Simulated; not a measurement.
# Calculations on C$_{2}$H$_{8}$ClNSi

**1. Relaxation**

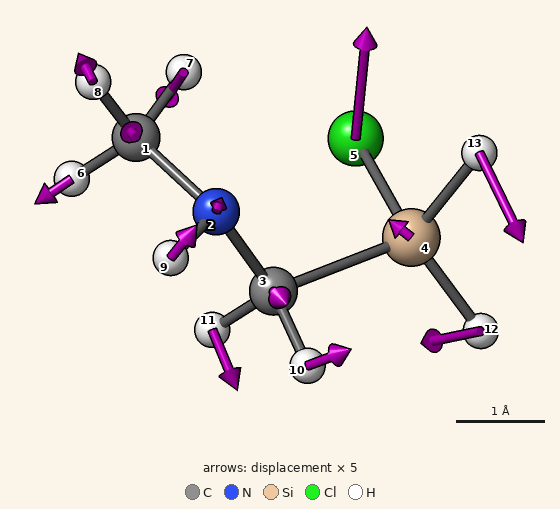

This is a relaxation of C₂H₈ClNSi. The starting structure is drawn; purple arrows show the displacements, magnified 5 times. The two geometries are superimposed by the best rigid fit.

The picture is a ball-and-stick view, seen at a tilt.

The run was meant to prepare an end point of a later path (torsion) calculation, from a guessed geometry; whether the relaxed structure still is that end point isn't judged here.

Theory: RKS PBE-D4/def2-SVP.

The input:
```yaml
crystal:
  periodic: [false, false, false]
  atoms:
    - { symbol: C, position_ang: [-1.5264, -0.6166, 0.5332] }
    - { symbol: "N", position_ang: [-0.204, -0.5774, 1.0175] }
    - { symbol: C, position_ang: [0.7681, -0.4671, -0.0752] }
    - { symbol: Si, position_ang: [1.2155, 1.2787, -0.6839] }
    - { symbol: Cl, position_ang: [-0.2792, 1.8239, -2.067] }
    - { symbol: H, position_ang: [-1.7395, -1.3503, -0.2149] }
    - { symbol: H, position_ang: [-1.8232, 0.3933, 0.0876] }
    - { symbol: H, position_ang: [-2.2191, -0.7299, 1.3524] }
    - { symbol: H, position_ang: [-0.0475, -1.4395, 1.5546] }
    - { symbol: H, position_ang: [1.751, -0.8292, 0.3782] }
    - { symbol: H, position_ang: [0.5482, -1.1448, -0.868] }
    - { symbol: H, position_ang: [2.4589, 1.3117, -1.3886] }
    - { symbol: H, position_ang: [1.1176, 2.3124, 0.3889] }
basis:
  gaussian: { orbitals: def2-SVP }
hamiltonian:
  xc: pbe
  dispersion: d4
relax:
  f_tol: 0.015
  max_steps: 40
```

Command:
```bash
dft run input.yaml --threads 2 --pin off --max-ram 3072MiB --backend cpu --events-out ev --progress --plain --runs-dir out
```

What happened in the run?

Cl5 moves most after the best rigid fit: 0.30 Å. By element the largest moves are Cl 0.30 Å, H 0.25 Å, C 0.09 Å, Si 0.07 Å, N 0.04 Å. Some distances before and after: Si4–H12 1.430 → 1.505 Å, C3–H11 1.066 → 1.125 Å, C1–H6 1.069 → 1.124 Å, C1–N2 1.409 → 1.455 Å. Among the angles between lasting bonds that change: C3–Si4–Cl5 106.3° → 112.6°, H7–C1–H8 102.8° → 107.5°, N2–C3–H10 104.5° → 109.0°. After 12 geometry steps the energy has fallen by 0.359 eV. Largest force component: 2.6 eV/Å at the start, 0.013 eV/Å at the end. The run took 30 s on 2 threads of Arm Neoverse V2, with other jobs on the host, peak memory 0.15 GiB.

**2. Relaxation**

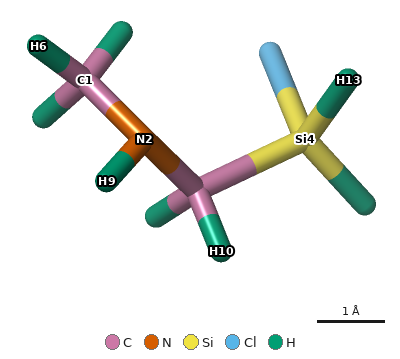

Starting structure of C2H8ClNSi. A stick model, seen at a tilt.

The run was meant to prepare an end point of a later path (torsion) calculation, from a guessed geometry; whether the relaxed structure still is that end point isn't judged here.

Computed with RKS PBE-D4/def2-SVP.

Input
```yaml
crystal:
  periodic: [false, false, false]
  atoms:
    - { symbol: C, position_ang: [-1.5264, -0.6166, 0.5332] }
    - { symbol: "N", position_ang: [-0.204, -0.5774, 1.0175] }
    - { symbol: C, position_ang: [0.01095, 0.56763, 1.90848] }
    - { symbol: Si, position_ang: [-0.38209, 0.33355, 3.75489] }
    - { symbol: Cl, position_ang: [-2.45381, 0.66251, 3.96487] }
    - { symbol: H, position_ang: [-1.7395, -1.3503, -0.2149] }
    - { symbol: H, position_ang: [-1.8232, 0.3933, 0.0876] }
    - { symbol: H, position_ang: [-2.2191, -0.7299, 1.3524] }
    - { symbol: H, position_ang: [0.42035, -0.52353, 0.20297] }
    - { symbol: H, position_ang: [1.14247, 0.71732, 1.91465] }
    - { symbol: H, position_ang: [-0.39733, 1.4647, 1.5026] }
    - { symbol: H, position_ang: [0.27288, 1.2987, 4.58147] }
    - { symbol: H, position_ang: [-0.18468, -1.07176, 4.21874] }
basis:
  gaussian: { orbitals: def2-SVP }
hamiltonian:
  xc: pbe
  dispersion: d4
relax:
  f_tol: 0.015
  max_steps: 40
```

Launched with:
```bash
dft run input.yaml --threads 2 --pin off --max-ram 3072MiB --backend cpu --events-out ev --progress --plain --runs-dir out
```

### What does the optimiser find from here?

The largest move after the best rigid fit is that of Cl5, 0.26 Å. Largest moves by element: Cl 0.26 Å, H 0.22 Å, C 0.12 Å, Si 0.07 Å, N 0.05 Å. Near-neighbour distances that change, for instance: Si4–H12 1.430 → 1.505 Å, C3–H11 1.066 → 1.125 Å, C1–N2 1.409 → 1.455 Å, C1–H6 1.069 → 1.109 Å. Among the angles between lasting bonds that change: N2–C1–H6 116.5° → 109.7°, C3–Si4–Cl5 106.3° → 112.5°, N2–C3–H10 104.5° → 109.0°. Over 12 accepted moves (13 points after the start) the energy falls by 0.363 eV. Largest force component: 2.6 eV/Å at the start, 0.011 eV/Å at the end. The line search rejected the trial step at point 7 of the run, counted from 0. Cost: 31 s on 2 threads of Arm Neoverse V2, with other jobs on the host, peak memory 0.16 GiB.

The structure at the end:

```xyz
13

C    -1.6073   -0.5274    0.5216
N    -0.2455   -0.5662    1.0316
C     0.1069    0.5453    1.9051
Si   -0.4313    0.3164    3.7118
Cl   -2.5127    0.4079    3.9471
H    -1.7717   -1.3791   -0.1687
H    -1.8711    0.4180   -0.0242
H    -2.3320   -0.6288    1.3547
H     0.4118   -0.6027    0.2447
H     1.2167    0.6053    1.9874
H    -0.2252    1.5570    1.5411
H     0.1496    1.4343    4.5350
H     0.0283   -1.0119    4.2371
```

After the run, drawn alike:

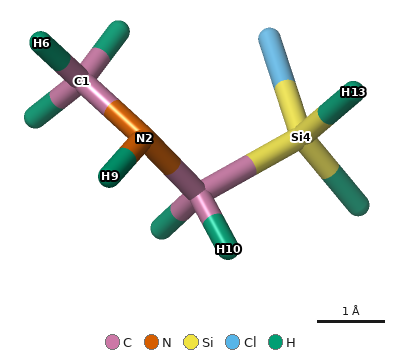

**3. Path**

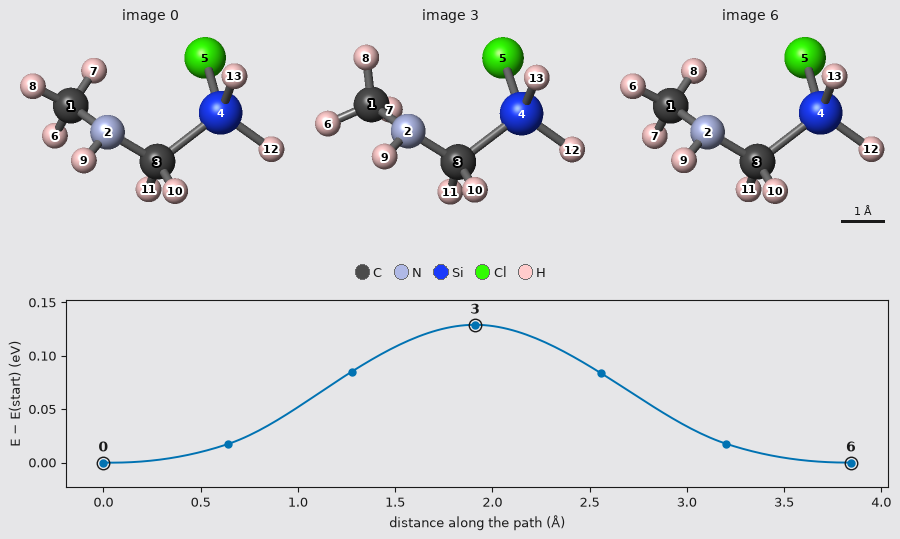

A nudged-elastic-band calculation for C2H8ClNSi. Images are numbered from 0 (start) to 6 (end). Style: ball-and-stick. Shown at a tilt.

Computed with an electronic-structure code, RKS PBE-D4/def2-SVP. Set-up: 5 movable images; climbing image; force threshold 0.05 eV/Å; iteration limit 60; starting path through a guess of the saddle point.

> Describe the mechanism and the energy profile.

The barrier is about 0.129 eV in both directions, with image 3 at the top; the ends have the same energy. The motion is a rotation about the C1–N2 bond by about 120°. No bond forms or breaks between the ends. Among the angles between lasting bonds that change up to the highest image: N2–C1–H8 109.7° → 112.3°, C1–N2–C3 114.6° → 116.8°. The band is converged. At the top, the vibrational analysis gives one imaginary mode (245i cm⁻¹), as a transition state must have.

Cost: 2.1 min on 2 threads of Arm Neoverse V2 (shared host), peak memory 0.16 GiB.
